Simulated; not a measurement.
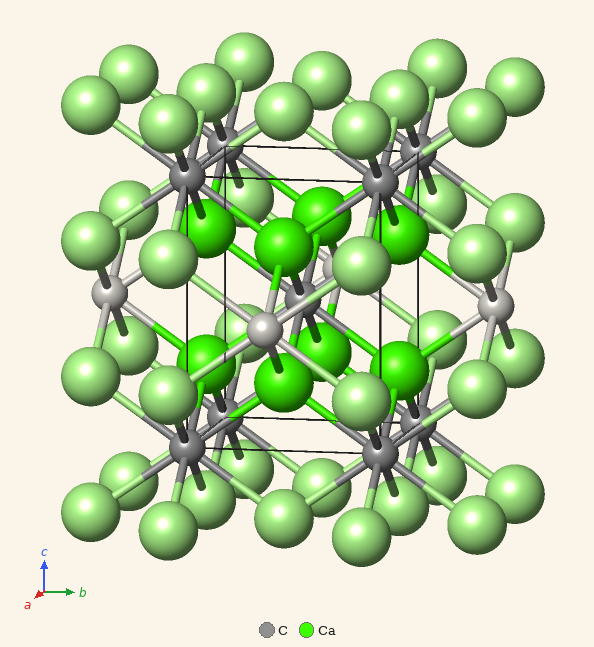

This ball-and-stick model is shown slightly off an axis. Lines trace the edges of the conventional unit cell. Atoms just outside the outline that bond to atoms inside are added, in fainter colours.

Ca$_{2}$C, space group Immm (No. 71), a = 4.369 Å, b = 4.480 Å, c = 6.257 Å, α = 90.00°, β = 90.00°, γ = 90.00°. The model was built from a structure type filled with these elements by a generator (whether the compound takes this form wasn't checked). The cell was then strained or its atoms displaced on purpose. A calculation with the program used it as input.

This one geometry was computed with an electronic-structure code (DFT, plane waves, PAW) at three levels of theory: r2SCAN, PBE and HSE06. It was relaxed with r2SCAN and then strained.

### How does the band gap change with the level of theory?

PBE: a gap of 0.17 eV, direct; r2SCAN: a gap of 0.38 eV, direct; HSE06: a gap of 0.79 eV, direct.

### Collect the results in a table.

| level | cutoff (eV) | k-mesh of the run's cell | gap (eV) | pressure (GPa) |
| --- | --- | --- | --- | --- |
| r2SCAN | 500 | 8×8×8 | 0.38 | 0.0 |
| PBE | 420 | 8×8×8 | 0.17 | 0.8 |
| HSE06 | 420 | 6×6×6 | 0.79 | 0.4 |

Gaps are taken on the k-mesh, the band path or extra points of each run.

Wall-clock times with 3 atoms in the input: PBE single point, 3.4 s; r2SCAN single point, 9.3 s; HSE06 single point, 84 s. They ran on 2 threads of Arm Neoverse V1. Launch command: `dft run input.yaml --threads 2 --pin off --max-ram 2211MiB --backend cpu --events-out ev --progress --plain --runs-dir out`. Each time covers all that its run computed. The hosts were shared, and the program was a development build.
